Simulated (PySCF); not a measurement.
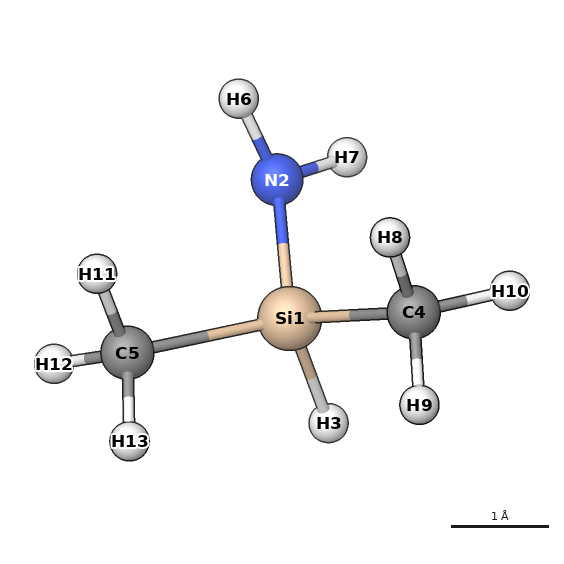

Orthographic view with a scale bar. Computed geometry: PBE0-D4/def2-TZVP optimisation. No frequency run is at hand to confirm it as a minimum.

Give an XYZ file in the frame of the picture: x to the right, y up, z towards the viewer, origin at the mean of the atomic positions.

```xyz
13
C2H9NSi
Si   0.11  -0.23  -0.44
N   -0.02   1.21  -1.39
H    0.52  -1.31  -1.39
C    1.40  -0.16   0.93
C   -1.56  -0.58   0.30
H   -0.41   2.04  -0.99
H    0.71   1.44  -2.05
H    1.15   0.61   1.66
H    1.45  -1.12   1.46
H    2.39   0.06   0.53
H   -1.88   0.23   0.96
H   -2.32  -0.70  -0.48
H   -1.54  -1.50   0.90
```

The PBE0-D4/def2-TZVP run behind this (13 atoms in its input) took 8.7 min of wall time on 4 threads of Arm Neoverse V2. The host was shared with other jobs, which can slow a run.
